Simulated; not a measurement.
**Single-point calculation of Pd**

System: Pd (slab, 5 atoms in the cell).
Method: DFT, LDA, all-electron LAPW.

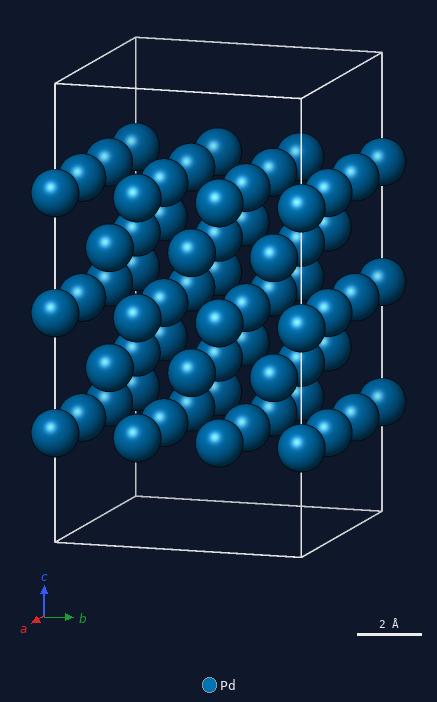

**Figure 1.** The structure as given in the input (spheres-only view of the 3 × 3 repeat of the cell, with the vacuum cut short, seen slightly off an axis).

The input:
```yaml
crystal:
  lattice:
    - [2.7154616614, 0.0, 0.0]
    - [0.0, 2.7154616614, 0.0]
    - [0.0, 0.0, 23.6805]
  atoms:
    - { symbol: Pd, position: [0.0, 0.0, 0.3378310126] }
    - { symbol: Pd, position: [0.5, 0.5, 0.4189155061] }
    - { symbol: Pd, position: [0.0, 0.0, 0.5] }
    - { symbol: Pd, position: [0.5, 0.5, 0.5810844939] }
    - { symbol: Pd, position: [0.0, 0.0, 0.6621689874] }
kpoints:
  mp_grid: { grid: [13, 13, 1] }
scf:
  occupations: { method: fermi_dirac, width: 0.05 }
  mixing: { algorithm: broyden, beta: 1.5, ndim: 1, preconditioner: none }
  max_iter: 75
hamiltonian:
  xc: lda
  pseudopotentials: { kind: all_electron, lapw: { basis_error: 0.001 } }
output:
  forces: true
  stress: true
  eigenvalues: true
  populations: true
efield:
  axis: 3
  amplitude: 0
  dipole_correction: true
```

Launch command:
```bash
dft run input.yaml --threads 2 --pin off --max-ram 4096MiB --backend cpu --events-out ev --progress --plain --runs-dir out
```

Output:
```
Error: invalid value for `scf.mixing.beta`: must be finite and in (0, 1]; got 1.5
```

Outcome:

- outcome: refused by the program
- hardware: 2 threads of Intel Xeon (Sapphire Rapids), 64 GiB of memory available, shared host

This input holds a deliberate fault: mixing far too strong (`scf.mixing`). Undamped mixing lets the charge slosh. The program refused the input: “invalid value for `scf.mixing.beta`: must be finite and in (0, 1]; got 1.5”

Timing: the run behind this (5 atoms in its input) lasted 0.04 s of wall time on 2 threads of Intel Xeon Platinum 8488C (Sapphire Rapids). The machine was shared with other jobs. The program was a development build.
